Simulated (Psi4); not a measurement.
# B3LYP/6-31G(d) (spherical functions) run of BeF2 (SMILES [F][Be][F])

What is the vertical electron affinity of BeF2 at B3LYP/6-31G* (spherical functions)? Input form: a Python script.

The results are computed with Psi4 1.11.

**1. The molecule**

BeF2 has 3 atoms, charge 0, and is taken as a singlet. As SMILES, `[F][Be][F]`. Geometry: a GFN2-xTB relaxation, a rough one for these elements and not checked as a minimum.

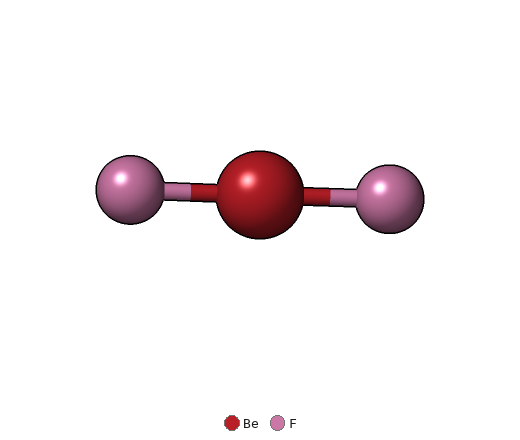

The structure, seen from a chosen angle (beryllium red, fluorine pink).

**2. A single-point energy at B3LYP/6-31G(d) (spherical functions)**

File calc.py:

```python
import psi4

psi4.set_memory('1600 MB')
psi4.set_num_threads(1)
psi4.set_output_file('bef2.out', False)

geom = psi4.geometry("""
0 1
Be    -0.002860    -0.001640    -0.000220
F     -0.015000    -0.019520     1.368760
F      0.017860     0.021150    -1.368540
symmetry c1
no_reorient
no_com
""")

psi4.set_options({
    'basis': '6-31G*',
    'puream': True,
    'e_convergence': 1e-09,
    'd_convergence': 1e-08,
    'scf_type': 'pk',
    'dft_radial_points': 99,
    'dft_spherical_points': 590,
})

e = psi4.energy('b3lyp')
print('E =', round(e, 9))
```

Command:

```sh
python calc.py
```

bef2.out:

```text
[...]
  Running in c1 symmetry.
[...]
  Nuclear repulsion =   43.489081223985373
[...]
  Multiplicity = 1
[...]
  Nalpha       = 11
  Nbeta        = 11
[...]
    Number of basis functions: 42
[...]
   @RKS iter   1:  -214.45553586904882   -5.72360e-01   1.53258e-02 DIIS/ADIIS
[...]
   @RKS iter   9:  -214.58897850330817   -1.33582e-12   7.57019e-10 DIIS
[...]
    Orbital Energies [Eh]
    ---------------------
    Doubly Occupied:
       1A    -24.668561     2A    -24.668454     3A     -4.055105
       4A     -1.158343     5A     -1.150995     6A     -0.466039
       7A     -0.455137     8A     -0.426202     9A     -0.426202
      10A     -0.399003    11A     -0.399003
[...]
  @RKS Final Energy:  -214.58897850330817
   => Energetics <=
    Nuclear Repulsion Energy =             43.4890812239853730
    One-Electron Energy =                -385.7112934779206626
    Two-Electron Energy =                 146.9990930492344035
    DFT Exchange-Correlation Energy =     -19.3658592986072620
    Empirical Dispersion Energy =           0.0000000000000000
    VV10 Nonlocal Energy =                  0.0000000000000000
    Total Energy =                       -214.5889785033081694
[...]
 Multipole Moments:
 ------------------------------------------------------------------------------------
     Multipole            Electronic (a.u.)      Nuclear  (a.u.)        Total (a.u.)
 ------------------------------------------------------------------------------------
 L = 1.  Multiply by 2.5417464519 to convert [e a0] to [Debye]
 Dipole X            :         -0.0350756            0.0270231           -0.0080526
 Dipole Y            :         -0.0199321            0.0153257           -0.0046064
 Dipole Z            :         -0.0029198            0.0020787           -0.0008411
 Magnitude           :                                                    0.0093150
[...]
```

Standard output:

```text
E = -214.588978503
```

Wall time 5.4 s (1 thread of Intel Xeon Platinum 8259CL at 2.50GHz (Skylake/Cascade Lake), shared host); peak memory 0.4 GiB.

**3. The doublet anion at the same level**

File bef2.py:

```python
import psi4

psi4.set_memory(1600000000)
psi4.set_num_threads(1)
psi4.set_output_file('output.dat', False)

m = psi4.geometry("""
-1 2
Be    -0.002860    -0.001640    -0.000220
F     -0.015000    -0.019520     1.368760
F      0.017860     0.021150    -1.368540
units angstrom
symmetry c1
""")

psi4.set_options({
    'basis': '6-31G*',
    'reference': 'uks',
    'puream': True,
    'e_convergence': 1e-09,
    'd_convergence': 1e-08,
    'scf_type': 'pk',
    'dft_radial_points': 99,
    'dft_spherical_points': 590,
    'maxiter': 200,
})

e, wfn = psi4.energy("b3lyp", molecule=m, return_wfn=True)
psi4.oeprop(wfn, "QUADRUPOLE", "MULLIKEN_CHARGES", "WIBERG_LOWDIN_INDICES")
print(f'total energy {e:.8f} hartree = {e * 27.211386:.5f} eV')
```

Command:

```sh
python bef2.py
```

output.dat, cut to the lines that bear on the results:

```text
[...]
  Running in c1 symmetry.
[...]
  Nuclear repulsion =   43.489081223985380
[...]
  Multiplicity = 2
[...]
  Nalpha       = 12
  Nbeta        = 11
[...]
    Number of basis functions: 42
[...]
   @UKS iter   1:  -214.33016670778213   -4.46990e-01   1.68498e-02 ADIIS/DIIS
[...]
   @UKS iter  11:  -214.50166563714544   -7.10543e-13   4.99053e-09 DIIS
[...]
   @S^2 Observed:                7.514062128E-01
[...]
  @UKS Final Energy:  -214.50166563714544
   => Energetics <=
    Nuclear Repulsion Energy =             43.4890812239853801
    One-Electron Energy =                -391.5194769444682947
    Two-Electron Energy =                 153.0784122337434781
    DFT Exchange-Correlation Energy =     -19.5496821504059675
    Empirical Dispersion Energy =           0.0000000000000000
    VV10 Nonlocal Energy =                  0.0000000000000000
    Total Energy =                       -214.5016656371454360
[...]
 Multipole Moments:
 ------------------------------------------------------------------------------------
     Multipole            Electronic (a.u.)      Nuclear  (a.u.)        Total (a.u.)
 ------------------------------------------------------------------------------------
 L = 1.  Multiply by 2.5417464519 to convert [e a0] to [Debye]
 Dipole X            :         -0.0287292           -0.0020331           -0.0307623
 Dipole Y            :          0.0000718            0.0001357            0.0002076
 Dipole Z            :         -0.0000000            0.0000000           -0.0000000
 Magnitude           :                                                    0.0307630
 L = 2.  Multiply by 1.3450342976 to convert [e a0^2] to [Debye ang]
 Quadrupole XX       :        -14.2029511            0.0384439          -14.1645072
 Quadrupole XY       :         -2.2271976            2.1435213           -0.0836763
[...]
  Mulliken Charges: (a.u.)
   Center  Symbol    Alpha    Beta     Spin     Total
       1    BE     2.73533  1.66823  1.06710 -0.40355
       2     F     4.63250  4.66600 -0.03350 -0.29849
       3     F     4.63218  4.66578 -0.03360 -0.29796
   Total alpha = 12.00000, Total beta = 11.00000, Total charge = -1.00000
  Wiberg Bond Indices using Orthogonal Lowdin Orbitals:
  Total Bond Index:
  Irrep: 1 Size: 3 x 3
[...]
```

On the terminal:

```text
total energy -214.50166564 hartree = -5836.88762 eV
```

Run time: 9.6 s. Hardware: 1 thread of Intel Xeon Platinum 8259CL at 2.50GHz (Skylake/Cascade Lake), shared host; peak memory 0.4 GiB.

**4. Outcome**

At B3LYP/6-31G* (spherical functions):

| quantity | value |
| --- | --- |
| singlet BeF2: total energy | -214.58898 Eh |
| singlet BeF2: dipole moment | 0.02 D |
| singlet BeF2: HOMO energy | -10.86 eV |
| singlet BeF2: LUMO energy | 0.06 eV |
| singlet BeF2: HOMO–LUMO gap | 10.92 eV |
| doublet anion: total energy | -214.50167 Eh |
| doublet anion: HOMO energy (highest over α and β) | 4.72 eV |
| doublet anion: LUMO energy (lowest over α and β) | 6.74 eV |
| doublet anion: ⟨S²⟩ | 0.751 |
| vertical electron affinity (to the doublet anion) | -2.376 eV |

In words: The anion lies 2.38 eV (55 kcal/mol) above the neutral: the electron isn't bound at this level, and such a value depends on the basis. Without diffuse functions anions come out too high. The HOMO (doublet anion) lies at positive energy, 4.72 eV; only total energies tell whether the electron is bound.
